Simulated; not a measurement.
Run report: SiH5 (charge +1), geometry relaxation

System: SiH5, charge +1.
Method: RHF-CCSD(T), all electrons correlated/cc-pwCVTZ.

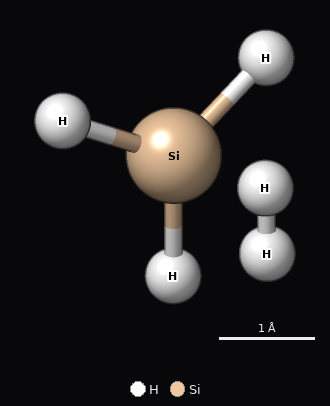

**Figure 1.** The input geometry (ball-and-stick view, seen at a tilt).

Input file
```yaml
crystal:
  periodic: [false, false, false]
  atoms:
    - { symbol: H, position_ang: [-0.3730849, 1.42339761, -1.37282344] }
    - { symbol: H, position_ang: [0.39462063, 1.31849533, -1.43623614] }
    - { symbol: Si, position_ang: [-0.04090553, 0.09094969, -0.08315561] }
    - { symbol: H, position_ang: [-0.94884357, -0.81351436, -0.78724323] }
    - { symbol: H, position_ang: [1.40039612, -0.15975942, -0.14419249] }
    - { symbol: H, position_ang: [-0.56401275, 0.97359114, 0.95870089] }
total_charge: 1
basis:
  gaussian: { orbitals: cc-pwCVTZ.json }
correlation:
  method: ccsd_t
  frozen_orbitals: { H: 0, Si: 0 }
relax:
  f_tol: 0.002
  max_steps: 40
```

Hardware: 2 threads of Arm Neoverse V2, 24 GiB of memory available, shared host.

Launched with:
```bash
dft run input.yaml --threads 2 --pin off --max-ram 5120MiB --backend cpu --events-out ev --progress --plain --runs-dir out
```

The program's output
```
The last accepted step is kept in [file] (removed where the run ends without a failure and the disk answers)
Engine: dft, aarch64-unknown-linux-gnu
Functional definition: HF
  exchange = exact_x
  correlation = 0
816 factors; integrals over basis functions are off by at most 3.1e-4 eV
mean field evaluation 1: about -7931.7089 eV, gradient 1.2e1 eV
mean field evaluation 2: about -7931.7088 eV, gradient 1.2e1 eV
mean field evaluation 4: about -7932.5156 eV, gradient 6.8e-1 eV
mean field evaluation 8: about -7932.5174 eV, gradient 1.1e-4 eV
mean field -7932.51739193 eV, -291.5146372998 hartree, gradient 1.0e-6 eV, S^2 0.000000; 0 other end points of the search recorded, 0 dependent functions left out
reference -7932.51739193 eV, -291.5146372998 hartree; 9, 9 occupied and 120, 120 virtual orbitals, 816 factors
second order -11.59183547 eV of doubles, -0.00000000 eV of singles
cycle   1  -12.20401537 eV  change   -6.1e-1 eV  update   5.6e-2
cycle   2  -12.46408712 eV  change   -2.6e-1 eV  update   1.9e-2
cycle   3  -12.46692861 eV  change   -2.8e-3 eV  update   4.2e-3
cycle   4  -12.46383930 eV  change    3.1e-3 eV  update   1.4e-3
cycle   5  -12.46410149 eV  change   -2.6e-4 eV  update   3.7e-4
cycle   6  -12.46407090 eV  change    3.1e-5 eV  update   1.0e-4
cycle   7  -12.46404335 eV  change    2.8e-5 eV  update   2.4e-5
cycle   8  -12.46405475 eV  change   -1.1e-5 eV  update   6.7e-6
perturbative correction -0.16051674 eV, -0.0058988815 hartree
the calculation of the forces begins
mean field evaluation 16: about -7932.5176 eV, gradient 7.8e-3 eV
relax step   1: F+E_penalty+E_count = -7945.14196341 eV  Δ(F+E_penalty+E_count) = +0.000e0 eV  max|allowed force component| = 9.581e-2 eV/Å  Δτ_max = 0.0000 Å  (39 SCF iters, accepted)
these checks for a lower state are left out or cut short: starts, cluster_reference, orbital_swaps, neighbouring_geometries, increment
816 factors; integrals over basis functions are off by at most 3.0e-4 eV
mean field -7932.51709343 eV, -291.5146263302 hartree, gradient 3.8e-6 eV, S^2 0.000000; 0 other end points of the search recorded, 0 dependent functions left out
reference -7932.51709343 eV, -291.5146263302 hartree; 9, 9 occupied and 120, 120 virtual orbitals, 816 factors
second order -11.59429779 eV of doubles, -0.00000000 eV of singles
cycle   1  -12.20603315 eV  change   -6.1e-1 eV  update   5.6e-2
cycle   2  -12.46540622 eV  change   -2.6e-1 eV  update   1.9e-2
cycle   3  -12.46821447 eV  change   -2.8e-3 eV  update   4.2e-3
cycle   4  -12.46512024 eV  change    3.1e-3 eV  update   1.4e-3
cycle   5  -12.46538120 eV  change   -2.6e-4 eV  update   3.7e-4
cycle   6  -12.46535065 eV  change    3.1e-5 eV  update   1.0e-4
cycle   7  -12.46532393 eV  change    2.7e-5 eV  update   2.4e-5
cycle   8  -12.46533504 eV  change   -1.1e-5 eV  update   6.8e-6
perturbative correction -0.16037300 eV, -0.0058935989 hartree
the calculation of the forces begins
relax step   2: F+E_penalty+E_count = -7945.14280146 eV  Δ(F+E_penalty+E_count) = -8.380e-4 eV  max|allowed force component| = 2.508e-2 eV/Å  Δτ_max = 0.0050 Å  (27 SCF iters, accepted)
these checks for a lower state are left out or cut short: starts, cluster_reference, orbital_swaps, neighbouring_geometries, increment
816 factors; integrals over basis functions are off by at most 3.0e-4 eV
mean field -7932.51689105 eV, -291.5146188929 hartree, gradient 1.1e-6 eV, S^2 0.000000; 0 other end points of the search recorded, 0 dependent functions left out
reference -7932.51689105 eV, -291.5146188929 hartree; 9, 9 occupied and 120, 120 virtual orbitals, 816 factors
second order -11.59515397 eV of doubles, -0.00000000 eV of singles
cycle   1  -12.20669951 eV  change   -6.1e-1 eV  update   5.6e-2
cycle   2  -12.46578405 eV  change   -2.6e-1 eV  update   1.9e-2
cycle   3  -12.46856998 eV  change   -2.8e-3 eV  update   4.2e-3
cycle   4  -12.46547535 eV  change    3.1e-3 eV  update   1.4e-3
cycle   5  -12.46573640 eV  change   -2.6e-4 eV  update   3.7e-4
cycle   6  -12.46570586 eV  change    3.1e-5 eV  update   9.9e-5
cycle   7  -12.46567932 eV  change    2.7e-5 eV  update   2.4e-5
cycle   8  -12.46569067 eV  change   -1.1e-5 eV  update   6.8e-6
perturbative correction -0.16030407 eV, -0.0058910659 hartree
the calculation of the forces begins
mean field evaluation 32: about -7932.5169 eV, gradient 1.1e-6 eV
relax step   3: F+E_penalty+E_count = -7945.14288578 eV  Δ(F+E_penalty+E_count) = -8.432e-5 eV  max|allowed force component| = 4.522e-3 eV/Å  Δτ_max = 0.0026 Å  (26 SCF iters, accepted)
these checks for a lower state are left out or cut short: starts, cluster_reference, orbital_swaps, neighbouring_geometries, increment
816 factors; integrals over basis functions are off by at most 3.0e-4 eV
mean field -7932.51647780 eV, -291.5146037064 hartree, gradient 8.3e-6 eV, S^2 0.000000; 0 other end points of the search recorded, 0 dependent functions left out
reference -7932.51647780 eV, -291.5146037064 hartree; 9, 9 occupied and 120, 120 virtual orbitals, 816 factors
second order -11.59552103 eV of doubles, -0.00000000 eV of singles
cycle   1  -12.20705900 eV  change   -6.1e-1 eV  update   5.6e-2
cycle   2  -12.46614777 eV  change   -2.6e-1 eV  update   1.9e-2
cycle   3  -12.46894122 eV  change   -2.8e-3 eV  update   4.2e-3
cycle   4  -12.46584427 eV  change    3.1e-3 eV  update   1.4e-3
cycle   5  -12.46610518 eV  change   -2.6e-4 eV  update   3.7e-4
cycle   6  -12.46607470 eV  change    3.0e-5 eV  update   9.9e-5
cycle   7  -12.46604810 eV  change    2.7e-5 eV  update   2.4e-5
cycle   8  -12.46605927 eV  change   -1.1e-5 eV  update   6.8e-6
perturbative correction -0.16035529 eV, -0.0058929484 hartree
the calculation of the forces begins
relax step   4: F+E_penalty+E_count = -7945.14289237 eV  Δ(F+E_penalty+E_count) = -6.588e-6 eV  max|allowed force component| = 7.976e-4 eV/Å  Δτ_max = 0.0011 Å  (20 SCF iters, accepted)
816 factors; integrals over basis functions are off by at most 3.0e-4 eV
mean field -7932.51647780 eV, -291.5146037064 hartree, gradient 8.3e-6 eV, S^2 0.000000; 1 other end points of the search recorded, 0 dependent functions left out
reference -7932.51647780 eV, -291.5146037064 hartree; 9, 9 occupied and 120, 120 virtual orbitals, 816 factors
second order -11.59552103 eV of doubles, -0.00000000 eV of singles
cycle   1  -12.20705900 eV  change   -6.1e-1 eV  update   5.6e-2
cycle   2  -12.46614777 eV  change   -2.6e-1 eV  update   1.9e-2
cycle   3  -12.46894122 eV  change   -2.8e-3 eV  update   4.2e-3
cycle   4  -12.46584427 eV  change    3.1e-3 eV  update   1.4e-3
cycle   5  -12.46610519 eV  change   -2.6e-4 eV  update   3.7e-4
cycle   6  -12.46607470 eV  change    3.0e-5 eV  update   9.9e-5
cycle   7  -12.46604810 eV  change    2.7e-5 eV  update   2.4e-5
cycle   8  -12.46605927 eV  change   -1.1e-5 eV  update   6.8e-6
```

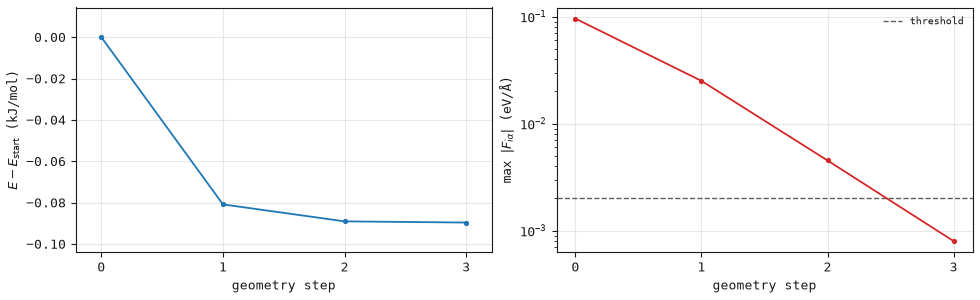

**Figure 2.** Progress of the relaxation, step by step (the first geometry is step 0 here and step 1 in the log). Over 3 geometry steps the energy falls by 0.09 kJ/mol. The largest force component goes from 0.096 to 0.0008 eV/Å. The largest moves after the best rigid fit, 0.007 Å, are those of H1 and H2. Largest moves by element: H 0.007 Å, Si 0.003 Å. Among the contacts that change: Si3–H4 1.462 → 1.457 Å. (Atoms are counted from 1 in the order of the input.)

```
perturbative correction -0.16035529 eV, -0.0058929483 hartree
the calculation of the forces begins
Total energy: -7945.14289236 eV, -291.9786158831 hartree
Atom 0 at    -0.373492     1.418818    -1.368054 Å, force    -0.000092     0.000272    -0.000264 eV/Å
Atom 1 at     0.394724     1.314145    -1.431799 Å, force     0.000131     0.000012    -0.000036 eV/Å
Atom 2 at    -0.040881     0.093226    -0.085491 Å, force    -0.000358     0.000791    -0.000731 eV/Å
Atom 3 at    -0.945613    -0.808536    -0.786873 Å, force    -0.000300    -0.000751     0.000006 eV/Å
Atom 4 at     1.395512    -0.157031    -0.145910 Å, force     0.000744    -0.000383     0.000227 eV/Å
Atom 5 at    -0.562080     0.972537     0.953178 Å, force    -0.000125     0.000058     0.000798 eV/Å
Dipole moment:     0.009227     0.194359    -0.200940 e Å
```

Trajectory as extended XYZ (Å, eV, eV/Å), 4 frames, from step=1 to step=4
```
6
Properties=species:S:1:pos:R:3:forces:R:3 step=1 energy=-7945.14196
H    -0.3731    1.4234   -1.3728   -0.0087  -0.0143   0.0165
H     0.3946    1.3185   -1.4362    0.0068  -0.0152   0.0140
Si   -0.0409    0.0910   -0.0832    0.0022   0.0069  -0.0075
H    -0.9488   -0.8135   -0.7872    0.0605   0.0621   0.0450
H     1.4004   -0.1598   -0.1442   -0.0958   0.0175   0.0032
H    -0.5640    0.9736    0.9587    0.0349  -0.0570  -0.0713
6
Properties=species:S:1:pos:R:3:forces:R:3 step=2 energy=-7945.14280
H    -0.3737    1.4200   -1.3692    0.0006  -0.0054   0.0054
H     0.3944    1.3154   -1.4330    0.0001  -0.0049   0.0050
Si   -0.0406    0.0917   -0.0839   -0.0019   0.0139  -0.0138
H    -0.9465   -0.8094   -0.7876    0.0166   0.0133   0.0158
H     1.3971   -0.1579   -0.1454   -0.0251   0.0022   0.0032
H    -0.5625    0.9735    0.9542    0.0096  -0.0190  -0.0157
6
Properties=species:S:1:pos:R:3:forces:R:3 step=3 energy=-7945.14289
H    -0.3734    1.4195   -1.3688   -0.0027  -0.0006   0.0012
H     0.3948    1.3149   -1.4326    0.0021  -0.0019   0.0015
Si   -0.0409    0.0935   -0.0858    0.0003  -0.0030   0.0030
H    -0.9455   -0.8090   -0.7861   -0.0022  -0.0002  -0.0041
H     1.3952   -0.1575   -0.1454    0.0037   0.0013  -0.0021
H    -0.5621    0.9717    0.9536   -0.0012   0.0045   0.0005
6
Properties=species:S:1:pos:R:3:forces:R:3 step=4 energy=-7945.14289
H    -0.3735    1.4188   -1.3681   -0.0001   0.0003  -0.0003
H     0.3947    1.3141   -1.4318    0.0001   0.0000   0.0000
Si   -0.0409    0.0932   -0.0855   -0.0004   0.0008  -0.0007
H    -0.9456   -0.8085   -0.7869   -0.0003  -0.0008   0.0000
H     1.3955   -0.1570   -0.1459    0.0007  -0.0004   0.0002
H    -0.5621    0.9725    0.9532   -0.0001   0.0001   0.0008
```

Summary

- outcome: converged
- total energy: −7945.1429 eV
- mean-field energy: −7932.5165 eV
- CCSD correlation: −12.4661 eV
- (T) correction: −0.1604 eV
- T1 diagnostic: 0.008
- SCF solution under orbital rotations: stable
- largest force (length of the vector) at the end, held atoms and coordinates included: 0.001 eV/Å
- wall time: 3 min (CPU time 5.9 min)
- peak memory: 1.2 GiB
